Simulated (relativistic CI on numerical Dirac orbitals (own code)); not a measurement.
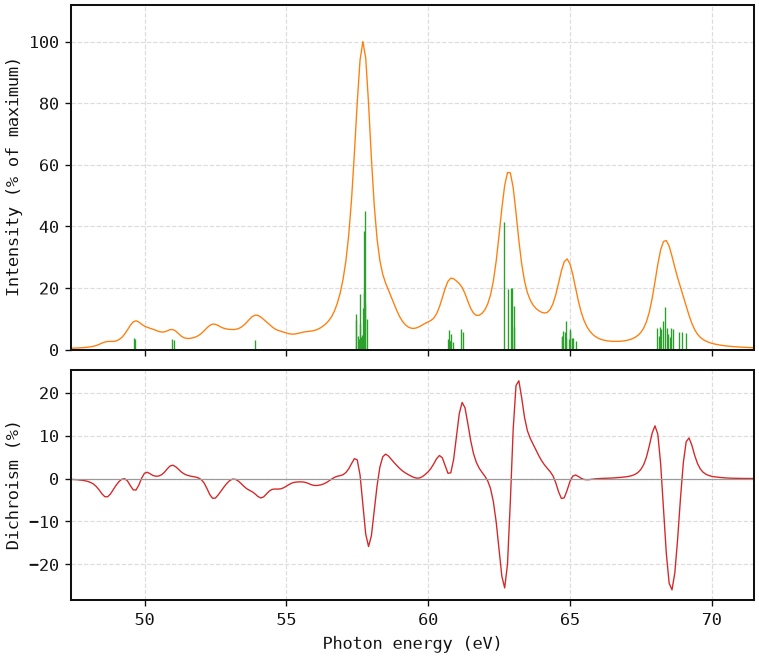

M₂,₃ X-ray absorption of Mn⁴⁺, [Ar] 3d³, in a field of D4h symmetry with 10Dq = 30,500, Ds = −890, Dt = 670 cm⁻¹. Sticks are the strongest transitions, on a scale of their own. Multiplet model: relativistic Dirac–Coulomb–Breit theory, one configuration a step, Slater integrals scaled by 0.7, 300 K, Voigt broadening (Lorentzian 0.48 eV, Gaussian 0.3 eV full widths), computed with a radial Dirac CI code. Dichroism is for the ground state at zero temperature, magnetised by an exchange field of 10 meV on Sz.

Question: Give the peaks, the centroid and the ground-state spin.

Answer: The main maxima lie at 49.7 eV (9), 52.4 eV (8), 53.9 eV (11), 57.7 eV (100), 60.8 eV (23), 62.8 eV (58), 64.9 eV (29) and 68.4 eV (35), heights in % of the largest; the centroid is at 60.5 eV. The ground state has S = 1.50. The circular dichroism (Δm = −1 less Δm = +1) is largest at 68.6 eV, −26 % of the isotropic maximum. The magnetised ground state has ⟨Lz⟩ = 0.05 and ⟨Sz⟩ = −1.50.

Limits of the model: free-ion energies, so absolute edge positions are off by a few eV from solids; core and valence shell share one n, so the strongest features autoionise and are far broader and can lie several eV off in experiment.
